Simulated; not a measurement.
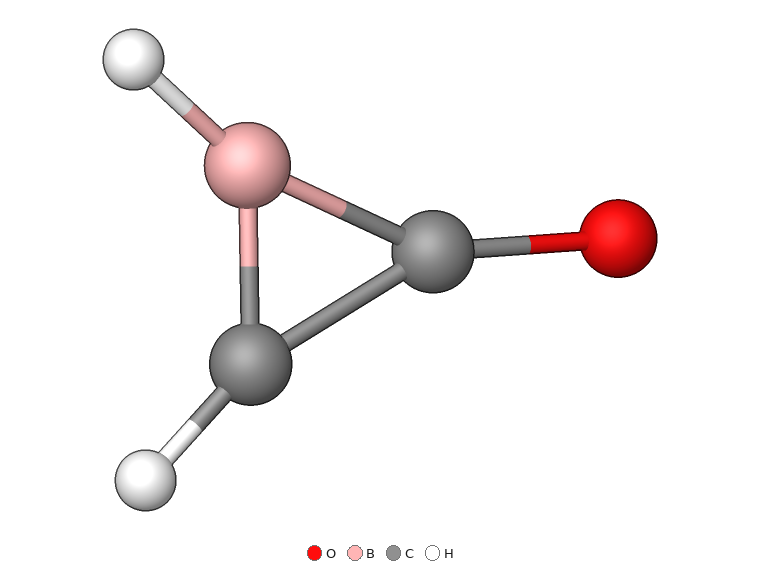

The structure as it stands in the input.

Input file:

```yaml
crystal:
  periodic: [false, false, false]
  atoms:
    - {symbol: O, position_ang: [-1.840963, -1.088527, 1.095132]}
    - {symbol: B, position_ang: [0.644790, 0.213266, 0.399440]}
    - {symbol: C, position_ang: [-0.760663, -0.449739, 0.452481]}
    - {symbol: C, position_ang: [-0.018715, 0.156987, -0.771858]}
    - {symbol: H, position_ang: [1.678110, 0.631686, 0.681708]}
    - {symbol: H, position_ang: [0.242233, 0.495033, -1.783789]}
basis:
  gaussian: {orbitals: def2-SVPD}
total_charge: -1
hamiltonian: {xc: pbe, dispersion: d4}
relax: {f_tol: 0.03, max_steps: 250}
```

Command:

```sh
dft run in.yaml --threads 2 --pin off --events-out ev --progress --plain --max-ram 4352MiB
```

Output (its end):

```
mean field -4820.08558846 eV, -177.1348782046 hartree, gradient 2.6e-5 eV, S^2 0.000000; 1 other end points of the search recorded, 0 dependent functions left out
the calculation of the forces begins
reference -4820.08562899 eV, -177.1348796940 hartree; 14, 14 occupied and 85, 85 virtual orbitals, 810 factors
Total energy: -4820.19541389 eV, -177.1389142148 hartree
Atom 0 at    -1.694213    -0.958718     0.807369 Å, force     0.004877     0.002816    -0.002589 eV/Å
Atom 1 at     0.747146     0.243741     0.478378 Å, force     0.021482     0.012019    -0.009604 eV/Å
Atom 2 at    -0.650357    -0.386012     0.393757 Å, force    -0.022750    -0.012696     0.010033 eV/Å
Atom 3 at    -0.029547     0.150934    -0.767235 Å, force     0.005303     0.002344     0.000510 eV/Å
Atom 4 at     1.785172     0.610479     1.012031 Å, force    -0.010284    -0.004543    -0.001040 eV/Å
Atom 5 at    -0.213409     0.298283    -1.851186 Å, force     0.001372     0.000062     0.002691 eV/Å
Dipole moment:     0.150514     0.129422    -0.277945 e Å
```

Timing: the run behind this (6 atoms in its input) needed 8.5 s of wall time on 2 threads of Arm Neoverse V2. The host was shared with other jobs. The program was a development build.
